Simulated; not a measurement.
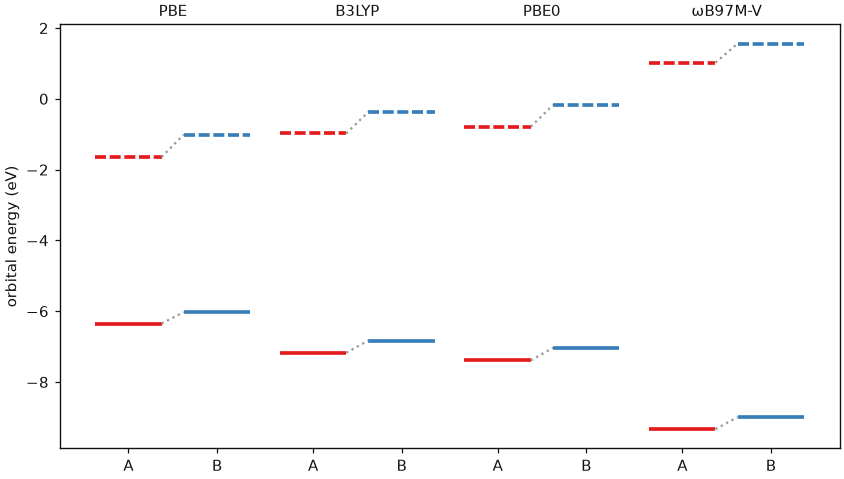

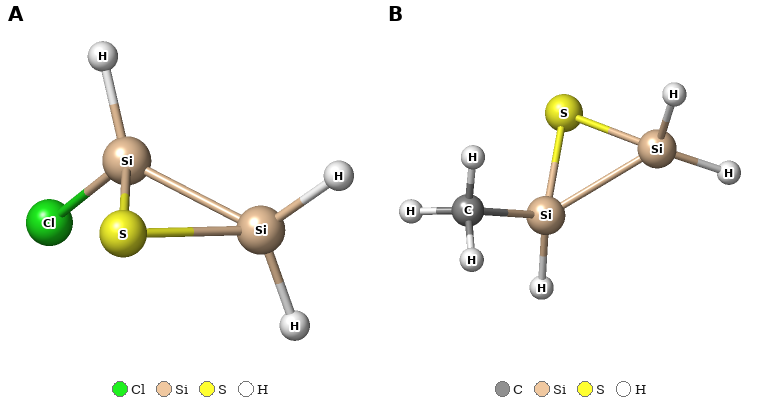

One change: A, Si₂H₃SCl (SMILES Cl[Si@@H]1[SiH2]S1), becomes B, CH₆SSi₂ (SMILES C[Si@@H]1[SiH2]S1). Cl on Si is replaced by CH₃. HOMO (solid) and LUMO (dashed) computed in def2-TZVPP at PBE0-D4/def2-TZVP geometries, both minima by their frequencies, gas phase. Empty levels above zero depend strongly on the basis.

What does the change do to HOMO and LUMO?

PBE: the HOMO rises by 0.32 eV, the LUMO rises by 0.64 eV, and the separation goes from 4.70 to 5.02 eV. B3LYP: the HOMO rises by 0.34 eV, the LUMO rises by 0.61 eV, and the separation goes from 6.20 to 6.46 eV. PBE0: the HOMO rises by 0.35 eV, the LUMO rises by 0.61 eV, and the separation goes from 6.60 to 6.86 eV. ωB97M-V: the HOMO rises by 0.34 eV, the LUMO rises by 0.54 eV, and the separation goes from 10.36 to 10.55 eV.

Do the functionals agree on the effect?

They agree on the direction for both levels; the HOMO shift lies between 0.32 and 0.35 eV and the LUMO shift between 0.54 and 0.64 eV, while the separations themselves differ by up to 5.7 eV between functionals.
